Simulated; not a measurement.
Single-point calculation, with input and output: YSb

YSb (2 atoms in the cell), computed with DFT, PBE, plane waves, norm-conserving potentials, no spin polarisation.

The structure was built on a prototype by a generator; it need not be a known phase. Figures and captions count atoms from 1; the log counts them from 0 in places.

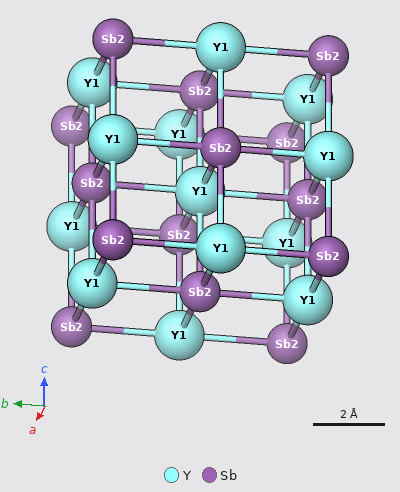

*The structure (ball-and-stick view of the cell 4 times as large as that of the calculation, set on its symmetry axes, seen at an oblique angle; atoms are numbered from 1 in the order of the input). An atom can appear more than once, as a periodic image.*

The input
```yaml
crystal:
  lattice:
    - [0.0, 3.0950006133, 3.0950006133]
    - [3.0950006133, 0.0, 3.0950006133]
    - [3.0950006133, 3.0950006133, 0.0]
  atoms:
    - { symbol: "Y", position: [0.5, 0.5, 0.5] }
    - { symbol: Sb, position: [0.0, 0.0, 0.0] }
basis:
  ecutwfc: "300 eV"
  ecutrho_ratio: 4
kpoints:
  mp_grid: { grid: [6, 6, 6] }
hamiltonian:
  xc: pbe
  pseudopotentials: { kind: nc, accuracy: standard }
scf:
  occupations: { method: gaussian, width: 0.05 }
output:
  forces: true
  stress: true
  write_density: true
  write_potential: true
  elf: true
  volumetric_format: npy
```

Hardware: 4 threads of Arm Neoverse V2, 24 GiB of memory available, shared host.

Launch command:
```bash
dft run input.yaml --threads 4 --pin off --max-ram 8192MiB --backend cpu --events-out ev --progress --plain --runs-dir out
```

What the program printed
```
Warning: basis.ecutwfc = 300 eV is below the records' recommended 1088.45545 eV, and the density's cutoff is lower with it unless basis.ecutrho_ratio is high enough to keep the records' density cutoff: compare with a run at a higher cutoff
Warning: basis.ecutrho_ratio = 4 (ecutrho = 1200 eV) is below the records' recommended 4353.821799 eV
Engine: dft, aarch64-unknown-linux-gnu
Pseudopotentials: kind: nc
Pseudopotential: Y, nc, valence charge 11, recommended cutoff 979.609905 eV (normal), Y.nc.paw (PseudoDojo's, or run here from an input of PseudoDojo's; its table is named by hamiltonian.pseudopotentials.accuracy)
Pseudopotential: Sb, nc, valence charge 15, recommended cutoff 1088.45545 eV (normal), Sb.nc.paw (PseudoDojo's, or run here from an input of PseudoDojo's; its table is named by hamiltonian.pseudopotentials.accuracy)
Functional definition: PBE
  parameter kappa = 0.804
  parameter beta = 0.06672455060314922
  exchange = pbe_x(kappa = kappa, mu = beta*pi^2/3)
  correlation = pbe_c(beta = beta)
Crystal: 2 atoms, lattice volume = 59.294 Å³
Basis set: ecut = 300 eV, 725 PW (Γ), exchange–correlation on 50×50×50 points (8 copies of the dense FFT grid, shifted against one another)
Bands: 17, of which v1, the nominal top of the filled ones, is band 13 counted from 1 (12 counted from 0)
Symmetry: 48 space group operations
Space group: Fm-3m (ITA 225), of the structure as read, at distance tolerance 3.9e-5 Å
k-points: 16 of 216
Non-local potential: Y, projectors of the file, l = 0: 2, l = 1: 2, l = 2: 2
Non-local potential: Sb, projectors of the file, l = 0: 2, l = 1: 2, l = 2: 2, l = 3: 2
Initial density: superposition of atomic densities (chi_scale 0.1, normalization cell, long waves kept (reshape's long-wave potential 0.00 eV rms))
Initial wavefunctions: pseudopotential atomic-orbital guess
Functional: x = pbe(κ = 0.804, μ = 0.2195149727645171), c = pbe(β = 0.06672455060314922)
SCF iter   1: F=—  HF=-3434.537246 eV  |F-HF|=—  |Δ(HF+E_count)|=         —  Δρ=5.58e-1  dr2=7.53e1  ethr=3.10e-3  ⟨swp⟩=5.2  Hψ=1496  notcnv=0
preconditioner: auto → none  [insulator: Δε(μ)=0.180 eV  Ē_g=14.803 eV  σ=0.050 eV  W_gap=0.99  n_scr=14 (ndim 8)  ℏωp=23.6 eV  f_vac=0.000  D(μ)=0.03/eV (n_scr^D=0)  ε∞_Penn≈3.5]
SCF iter   2: F=—  HF=-3397.202509 eV  |F-HF|=—  |Δ(HF+E_count)|=    3.73e1  Δρ=2.46e-1  dr2=1.04e1  ethr=3.10e-3  ⟨swp⟩=3.9  Hψ=975  notcnv=0  defer=1
SCF iter   3: F=—  HF=-3392.711807 eV  |F-HF|=—  |Δ(HF+E_count)|=    4.49e0  Δρ=7.56e-2  dr2=2.43e0  ethr=3.10e-3  ⟨swp⟩=3.1  Hψ=715  notcnv=0
SCF iter   4: F=—  HF=-3391.959479 eV  |F-HF|=—  |Δ(HF+E_count)|=   7.52e-1  Δρ=2.71e-2  dr2=8.83e-2  ethr=3.10e-3  ⟨swp⟩=2.9  Hψ=595  notcnv=0  defer=1
SCF iter   5: F=—  HF=-3391.938959 eV  |F-HF|=—  |Δ(HF+E_count)|=   2.05e-2  Δρ=6.12e-3  dr2=5.29e-3  ethr=3.40e-4  ⟨swp⟩=2.6  Hψ=561  notcnv=0
SCF iter   6: F=—  HF=-3391.938923 eV  |F-HF|=—  |Δ(HF+E_count)|=   3.58e-5  Δρ=5.49e-4  dr2=6.62e-5  ethr=2.04e-5  ⟨swp⟩=1.4  Hψ=279  notcnv=0
SCF iter   7: F=—  HF=-3391.938912 eV  |F-HF|=—  |Δ(HF+E_count)|=   1.07e-5  Δρ=3.16e-5  dr2=2.78e-7  ethr=2.55e-7  ⟨swp⟩=2.0  Hψ=342  notcnv=0
SCF iter   8: F=-3391.938913 eV  HF=-3391.938913 eV  |F-HF|=9.61e-9  |Δ(HF+E_count)|=   2.76e-7  Δρ=3.93e-6  dr2=1.36e-8  ethr=3.85e-10  ⟨swp⟩=11.1  Hψ=2130  notcnv=0
SCF 1 converged in 8 iterations: F = -3391.938913 eV  dr2 = 1.36e-8
SCF converged after 8 iterations
Free energy (F): -3391.938913 eV
Harris-Foulkes:  -3391.938913 eV  (|F-HF|=9.61e-9)
Internal energy: -3391.938907 eV  (E = F + TS)
E sigma→0 (E₀):  -3391.938910 eV
Entropy (-TS):   -0.000005 eV (-0.003 meV/atom)
Fermi energy:    10.678800 eV
--- Per-component energies (eV) ---
  E_band       = -215.944814
  E_kinetic    = 1374.593874
  E_local      = -1771.957879  (includes V_loc(G=0)·N_el)
  E_nonlocal   = -599.556833
  E_hartree    = 654.421502
  E_xc         = -786.004029
  E_vxc        = -527.868542  (∫ρ·V_xc dr)
  E_ewald      = -2263.435543
  E_smearing   = -0.000005  (= −TS)
  E_closure    = 0.000000  (closes the sum)
  Σ components = -3391.938913   (vs F -3391.938913, Δ=0.00e0)
--- Forces (eV/Å), atoms counted from 1 ---
  atom   1  Y      0.00000000     0.00000000     0.00000000
  atom   2  Sb    -0.00000000    -0.00000000    -0.00000000
  max |Σ_I F_I| component: 6.31e-29 eV/Å
--- Stress (GPa, compression-positive) ---
       -6.714515      -0.000000      -0.000000
       -0.000000      -6.714515       0.000000
       -0.000000       0.000000      -6.714515
  P = ⅓ Tr σ = -6.7145 GPa (-67.145 kbar)
--- Band table (eV; the first three rows and the last of 16) ---
  k-point 0: bands = ["-32.1169", "-14.2239", "-14.2239", "-14.2239", "-13.6014", "-13.6014", "-12.3834", "-12.3834", "-12.3834", "-0.1257", "11.0193", "11.0193", "11.0193", "11.8902", "11.8902", "11.8902", "12.6131"]
  k-point 1: bands = ["-32.0148", "-13.4371", "-13.4371", "-12.9548", "-12.9548", "-12.9045", "-12.3859", "-12.3447", "-12.3447", "0.1046", "9.2196", "10.0104", "10.0104", "12.2589", "12.2589", "12.2836", "13.9756"]
  k-point 2: bands = ["-31.9795", "-13.1880", "-13.1140", "-13.1140", "-12.6047", "-12.6047", "-12.4143", "-12.2648", "-12.2648", "0.6371", "7.3394", "9.0510", "9.0510", "12.7803", "12.9280", "12.9280", "15.5684"]
  k-point 15: bands = ["-32.0527", "-13.7540", "-13.7389", "-13.5078", "-13.3449", "-12.8346", "-12.4279", "-12.4054", "-12.3718", "0.8199", "7.9643", "8.6401", "8.6857", "12.0714", "13.5558", "13.7846", "13.9625"]
```

File rho_z.tsv
```
# z_ang	rho[e/angstrom^3]
# format = dft-planar-average/11
# lattice	0.000000000	3.095000613	3.095000613
# lattice	3.095000613	0.000000000	3.095000613
# lattice	3.095000613	3.095000613	0.000000000
# sites	2
# site	39	3.095000613	3.095000613	3.095000613
# site	51	0.000000000	0.000000000	0.000000000
0.000000	6.693107e-1
0.175080	6.698551e-1
0.350159	6.607698e-1
0.525239	5.960597e-1
0.700319	4.541503e-1
0.875398	3.088536e-1
1.050478	2.390761e-1
1.225558	2.474151e-1
1.400637	3.030151e-1
1.575717	3.719645e-1
1.750797	4.206629e-1
1.925876	4.375783e-1
2.100956	4.370875e-1
2.276036	4.370875e-1
2.451115	4.375783e-1
2.626195	4.206629e-1
2.801275	3.719645e-1
2.976354	3.030151e-1
3.151434	2.474151e-1
3.326514	2.390761e-1
3.501593	3.088536e-1
3.676673	4.541503e-1
3.851753	5.960597e-1
4.026832	6.607698e-1
4.201912	6.698551e-1
```

File v_z.tsv
```
# z_ang	v_es[eV]	v_tot[eV]
# format = dft-planar-average/11
# xc	pbe
# density_cutoff_ev	1200
# datasets	Y=:simpson_from_first_knot	Sb=:simpson_from_first_knot
# lattice	0.000000000	3.095000613	3.095000613
# lattice	3.095000613	0.000000000	3.095000613
# lattice	3.095000613	3.095000613	0.000000000
# sites	2
# site	39	3.095000613	3.095000613	3.095000613
# site	51	0.000000000	0.000000000	0.000000000
0.000000	6.511101e0	-5.272841e0
0.175080	6.697707e0	-4.914706e0
0.350159	7.044761e0	-4.115882e0
0.525239	7.174860e0	-3.380268e0
0.700319	7.094464e0	-2.808889e0
0.875398	7.521778e0	-1.816356e0
1.050478	8.019607e0	-1.037775e0
1.225558	7.657831e0	-1.490602e0
1.400637	6.358177e0	-3.067090e0
1.575717	4.147137e0	-5.499341e0
1.750797	1.421346e0	-8.389136e0
1.925876	-1.055067e0	-1.105526e1
2.100956	-2.517621e0	-1.266561e1
2.276036	-2.517621e0	-1.266561e1
2.451115	-1.055067e0	-1.105526e1
2.626195	1.421346e0	-8.389136e0
2.801275	4.147137e0	-5.499341e0
2.976354	6.358177e0	-3.067090e0
3.151434	7.657831e0	-1.490602e0
3.326514	8.019607e0	-1.037775e0
3.501593	7.521778e0	-1.816356e0
3.676673	7.094464e0	-2.808889e0
3.851753	7.174860e0	-3.380268e0
4.026832	7.044761e0	-4.115882e0
4.201912	6.697707e0	-4.914706e0
```

Key numbers

- outcome: converged
- space group (tolerance 0.01 Å): Fm-3m (225)
- electrons treated: 26
- free energy: −3391.9389 eV
- Fermi energy: 10.679 eV
- pressure: −6.71 GPa
- largest force (length of the vector): under 0.001 eV/Å
- peak memory: 0.24 GiB

Remarks

Settings chosen away from the usual ones: hamiltonian.pseudopotentials = {"kind": "nc", "accuracy": "standard"}, basis.ecutwfc = "300 eV". These settings are looser than, or depart from, a standard set-up, so the numbers are not reference values for this system. Warnings of the run: the cutoff is below the recommended one.

The run behind this (2 atoms in its input) took 0.29 s of wall time on 4 threads of Arm Neoverse V2. The machine was shared with other jobs. The program was a development build.
